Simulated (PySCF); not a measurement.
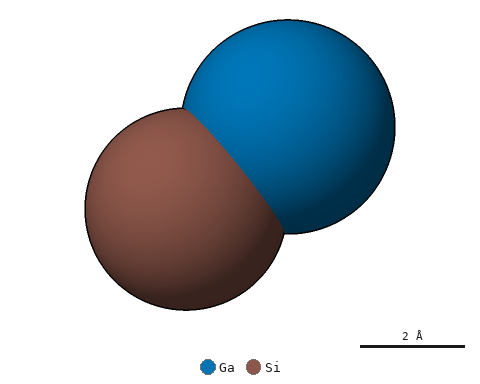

A diatomic species, drawn at its MP2/3-21G (UHF) bond length. State: neutral, quartet. Singly occupied orbitals: π↑↑ σ↑. Program: PySCF 2.14.0; non-relativistic.

Give the equilibrium distance, the harmonic wavenumber and the dissociation energy to ground-configuration atoms with CCSD(T)/3-21G (UHF); HF/3-21G (UHF); M06-L/3-21G (UKS); MP2/3-21G (UHF); TPSSh/3-21G (UKS).

The species is GaSi.

| level | r_e (Å) | ω_e (cm⁻¹) | D_e (eV) |
| --- | --- | --- | --- |
| CCSD(T)/3-21G (UHF) | 2.547 | 272 | 2.10 |
| HF/3-21G (UHF) | 2.592 | 262 | 1.62 |
| M06-L/3-21G (UKS) | 2.472 | 289 | 2.94 |
| MP2/3-21G (UHF) | 2.545 | 272 | 1.99 |
| TPSSh/3-21G (UKS) | 2.497 | 278 | 2.62 |
